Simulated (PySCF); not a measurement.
# Two runs on C2H8N2OSi

System: C2H8N2OSi, SMILES CN[SiH2]C(N)=O.
Method of the first run: TDDFT LDA/def2-SVPD, vertical, gas phase, core orbitals frozen in the response (PySCF 2.14.0).

The geometry comes from this level: PBE0-D3(BJ)/def2-SVP. Text and figures count atoms from 1; the logs count them from 0 in places.

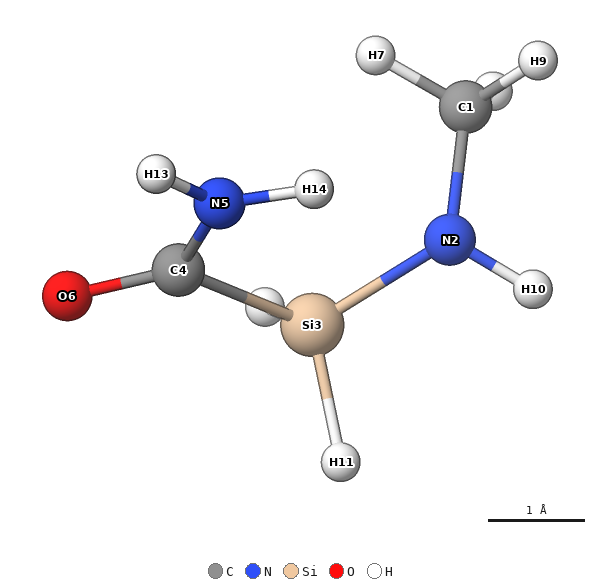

Figure 1. The structure as given in the input (ball-and-stick view, seen at a tilt; atoms are numbered from 1 in the order of the input). Bond lengths as drawn: C–H 1.10 to 1.11 Å, C–N 1.36 to 1.45 Å, C–O 1.22 Å, C–Si 1.93 Å, H–N 1.01 Å, H–Si 1.49 to 1.50 Å and N–Si 1.74 Å.

### Input, the first run
```
{"job": {"kind": "uv", "xc": "LDA", "basis": "def2-SVPD", "ip": true}, "charge": 0, "multiplicity": 1}
C     -1.586862     0.836937     0.680990
N     -0.619168     0.528135    -0.351020
Si    -0.071812    -1.099273    -0.651513
C      1.130857    -1.601245     0.767385
N      1.580260    -0.561034     1.514677
O      1.459504    -2.759819     0.942474
H     -1.371299     0.242141     1.583127
H     -2.635958     0.626978     0.396247
H     -1.527693     1.896812     0.979296
H     -0.679431     1.144605    -1.154458
H      0.667770    -1.079073    -1.946872
H     -1.154283    -2.129792    -0.697618
H      2.250518    -0.724037     2.258061
H      1.295518     0.381877     1.279141
```

The first line tells a small driver script what to run in PySCF; the rest is the geometry in Å.

Launched with:
```bash
OMP_NUM_THREADS=1 python <driver script> task.json out
```

Hardware: 1 CPU thread, shared host.

### Output (the first run)
```
coarse grid: 11968 points
cycle   1  E = -551.4141271389  dE =  5.677e-01  |g| = 9.140e-01  |ddm| = 5.057e+00
cycle   2  E = -549.2445046871  dE =  2.170e+00  |g| = 2.904e+00  |ddm| = 1.297e+01
cycle   3  E = -551.5197517393  dE = -2.275e+00  |g| = 5.784e-01  |ddm| = 1.284e+01
cycle   4  E = -551.5838523132  dE = -6.410e-02  |g| = 2.687e-01  |ddm| = 7.888e-01
cycle   5  E = -551.5987279580  dE = -1.488e-02  |g| = 6.559e-02  |ddm| = 3.258e-01
cycle   6  E = -551.5996565478  dE = -9.286e-04  |g| = 2.336e-02  |ddm| = 8.508e-02
cycle   7  E = -551.5997849791  dE = -1.284e-04  |g| = 5.780e-03  |ddm| = 2.749e-02
cycle   8  E = -551.5997921248  dE = -7.146e-06  |g| = 2.100e-03  |ddm| = 7.831e-03
final grid: 110512 points
cycle   9  E = -551.6923197015  dE = -3.128e-05  |g| = 7.271e-03  |ddm| = 9.009e-02
cycle  10  E = -551.6922582055  dE =  6.150e-05  |g| = 1.821e-02  |ddm| = 2.137e-02
cycle  11  E = -551.6923276731  dE = -6.947e-05  |g| = 4.042e-03  |ddm| = 1.702e-02
cycle  12  E = -551.6923309447  dE = -3.272e-06  |g| = 4.866e-04  |ddm| = 3.362e-03
cycle  13  E = -551.6923310024  dE = -5.765e-08  |g| = 1.510e-04  |ddm| = 8.453e-04
cycle  14  E = -551.6923310078  dE = -5.475e-09  |g| = 4.380e-05  |ddm| = 2.254e-04
cycle  15  E = -551.6923310083  dE = -5.047e-10  |g| = 1.070e-05  |ddm| = 6.813e-05
converged SCF energy = -551.6923310083

Static polarisability (au): isotropic 78.049, principal 64.821 81.930 87.395

Singlet excitations
state   eV       nm        f      main configurations
  1   4.1695    297.4   0.00175   H->L 0.97
  2   4.8203    257.2   0.00615   H-1->L 0.56, H->L+1 0.43
  3   4.8896    253.6   0.00150   H->L+1 0.56, H-1->L 0.41
  4   5.5170    224.7   0.01514   H->L+2 0.97
  5   5.6597    219.1   0.00180   H-1->L+1 0.95
  6   5.8283    212.7   0.05583   H->L+3 0.91
  7   5.9239    209.3   0.00105   H->L+4 0.84
  8   6.0557    204.7   0.02904   H-2->L+1 0.48, H-2->L 0.31, H->L+4 0.10
  9   6.2521    198.3   0.01842   H->L+5 0.77, H-2->L+1 0.10, H->L+6 0.10
 10   6.3637    194.8   0.00720   H-1->L+2 0.94

Triplet excitations (Tamm-Dancoff, eV): 3.7411 4.6672 4.7354 4.9506
Vertical ionisation energy (delta-SCF) = 8.3398 eV
Vertical electron affinity (delta-SCF) = -1.2587 eV
```

For the second run the input was changed thus:
```diff
-"xc": "LDA"
+"xc": "LC-wPBE"
```

How does the second run compare with the first run?

The total energies belong to different methods, so their difference says nothing on which is more stable or more accurate. The HOMO goes from −5.42 to −9.40 eV. The LUMO goes from −1.49 to 1.84 eV. The dipole moment goes from 4.67 to 4.81 D. The lowest excitation goes from 4.17 to 4.77 eV. The strongest computed line goes from 5.83 to 7.48 eV (the strongest in each run, whichever transition that is). The functional changes from LDA to LC-wPBE. Exact exchange removes part of the self-interaction error of semilocal functionals, which pushes filled and empty levels apart. The SCF takes 14 iterations against 15.

### Output (the second run)
```
coarse grid: 11968 points
cycle   1  E = -554.5031421933  dE =  7.584e-01  |g| = 8.719e-01  |ddm| = 4.708e+00
cycle   2  E = -554.3749428601  dE =  1.282e-01  |g| = 1.274e+00  |ddm| = 1.888e+00
cycle   3  E = -554.6707677344  dE = -2.958e-01  |g| = 9.026e-02  |ddm| = 1.091e+00
cycle   4  E = -554.6723655686  dE = -1.598e-03  |g| = 5.503e-02  |ddm| = 1.585e-01
cycle   5  E = -554.6730591952  dE = -6.936e-04  |g| = 8.805e-03  |ddm| = 8.179e-02
cycle   6  E = -554.6731010275  dE = -4.183e-05  |g| = 2.952e-03  |ddm| = 3.096e-02
cycle   7  E = -554.6731065218  dE = -5.494e-06  |g| = 1.456e-03  |ddm| = 1.036e-02
final grid: 110512 points
cycle   8  E = -554.7621982393  dE = -2.605e-05  |g| = 6.295e-03  |ddm| = 6.002e-02
cycle   9  E = -554.7621980485  dE =  1.909e-07  |g| = 7.066e-03  |ddm| = 1.293e-02
cycle  10  E = -554.7622071237  dE = -9.075e-06  |g| = 9.135e-04  |ddm| = 6.256e-03
cycle  11  E = -554.7622073205  dE = -1.968e-07  |g| = 3.333e-04  |ddm| = 1.242e-03
cycle  12  E = -554.7622073612  dE = -4.073e-08  |g| = 1.100e-04  |ddm| = 7.657e-04
cycle  13  E = -554.7622073667  dE = -5.483e-09  |g| = 3.514e-05  |ddm| = 2.506e-04
cycle  14  E = -554.7622073676  dE = -8.689e-10  |g| = 9.717e-06  |ddm| = 1.199e-04
converged SCF energy = -554.7622073676

Static polarisability (au): isotropic 70.091, principal 59.605 72.145 78.524

Singlet excitations
state   eV       nm        f      main configurations
  1   4.7653    260.2   0.00223   H->L+1 0.44, H->L 0.33
  2   6.5557    189.1   0.00465   H-1->L 0.36, H->L 0.36
  3   7.0731    175.3   0.05089   H-2->L+1 0.25, H-1->L 0.22, H-2->L 0.16
  4   7.3204    169.4   0.00231   H->L+2 0.34, H->L+3 0.28
  5   7.4763    165.8   0.07494   H->L+1 0.24, H-1->L+1 0.21, H->L+3 0.12
  6   7.6910    161.2   0.07017   H-1->L+1 0.18, H-2->L 0.13, H->L+6 0.12
  7   7.9678    155.6   0.07331   H->L+5 0.27, H-1->L+1 0.22, H->L+2 0.11
  8   8.0365    154.3   0.02780   H-2->L+1 0.28, H-2->L+4 0.20, H-2->L 0.18
  9   8.1289    152.5   0.06175   H->L+5 0.31, H-1->L+2 0.27
 10   8.3993    147.6   0.00613   H->L+4 0.32, H-1->L+4 0.12, H-1->L+6 0.10

Triplet excitations (Tamm-Dancoff, eV): 4.0889 5.1584 6.2393 6.9893
Vertical ionisation energy (delta-SCF) = 9.0870 eV
```

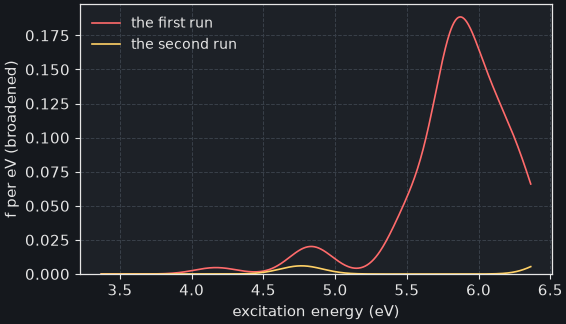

Figure 2. Absorption of the two runs from their computed states, each broadened by a Gaussian of 0.35 eV full width; the range ends where the shorter list of states ends.

### The two runs side by side

| quantity | the first run | the second run |
| --- | --- | --- |
| outcome | converged | converged |
| total energy (hartree) | −551.692331 | −554.762207 |
| HOMO (eV) | −5.42 | −9.40 |
| LUMO (eV) | −1.49 | 1.84 |
| dipole moment (D) | 4.67 | 4.81 |
| lowest excitation (eV) | 4.17 | 4.77 |
| SCF iterations | 15 | 14 |
| strongest computed line (eV) | 5.83 | 7.48 |
| basis functions | 191 | 191 |
| wall time (shared host) | 89 s | 2.4 min |

Hardware used for the timed runs behind this: one thread of Arm Neoverse V2. The machines were shared with other jobs.
